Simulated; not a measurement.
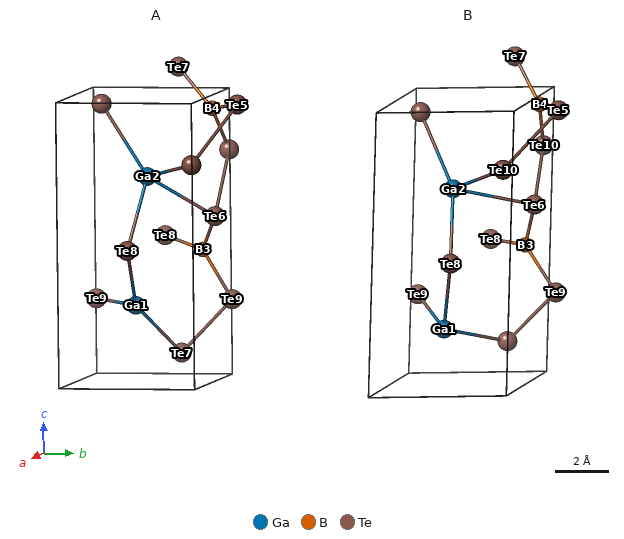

Two geometries of a crystal of GaBTe$_{3}$ (a generated structure, set up in P1) (coarse preliminary run), drawn at one scale. One is the start of a relaxation, the other its converged end. Style: ball-and-stick. Shown: the cell of the calculation, slightly off an axis.

Theory: DFT PBE, scalar-relativistic, plane waves, PAW. (plane-wave cutoff 420 eV; k-point mesh 4 × 4 × 2; occupations gaussian; smearing width 0.1 eV; no spin polarisation; cell and atoms relaxed; force threshold 0.04 eV/Å; at most 70 steps)

> Which geometry has the lower energy?

Structure B is the relaxed one. After 11 accepted moves (13 points after the start) the energy has fallen by 32.3 meV per atom. Largest force component: 0.35 eV/Å at the start, 0.03 eV/Å at the end. The pressure goes from 0.58 to 0.07 GPa. The line search rejected the trial step at point 11 of the run. The SCF was repeated once at an unchanged geometry on a basis and grid sized afresh for the cell, which shifted the energy by 1.4 meV per atom at most. The atom that moves furthest relative to the cell is Ga1 (0.84 Å along [2 −1 −2]). By element the largest moves are Ga 0.84 Å, Te 0.60 Å, B 0.21 Å. The volume changes by +10.0 %, with a 4.938 → 5.404 Å (+9.4 %), b 5.482 → 5.594 Å (+2.0 %), c 11.050 → 10.936 Å (−1.0 %), α 87.8° → 85.5°, β 87.7° → 93.8°, γ 87.7° → 86.9°. Near-neighbour distances that change, for instance: Te5–Te7 3.365 → 4.269 Å, Ga1–Te5 3.590 → 3.121 Å, Te5–Te10 3.194 → 3.475 Å, Ga2–Te10 3.057 → 3.330 Å. Bond angles that change, for instance: Ga2–Te6–Te10 80.5° → 95.6°, B3–Te9–Te7 105.6° → 96.6°, Te6–Ga2–Te8 79.2° → 86.8°. The space group stays P1 (No. 1). Cost: 6.2 min on 1 thread of Intel(R) Xeon(R) Platinum 8488C (Sapphire Rapids), with other jobs on the host, peak memory 0.86 GiB.
